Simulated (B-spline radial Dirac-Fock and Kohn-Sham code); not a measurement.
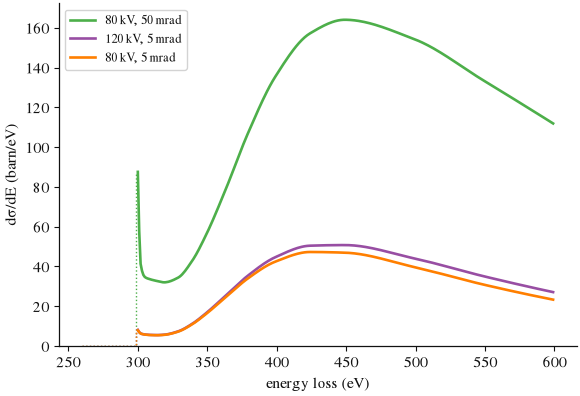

Energy-differential cross section of an inner-shell edge in electron energy loss, for the beam voltage and collection angle in the key. It refers to neutral radium, N6 (4f5/2) edge at 299.0 eV. Level of theory: the first Born approximation on oscillator strengths in a Dirac–Hartree–Slater potential with a Latter tail, continuum alone (no white lines or fine structure); calculated with a radial B-spline solver.

**What partial cross section goes with a 100 eV window at 80 kV, 50 mrad?**

6830 barn.
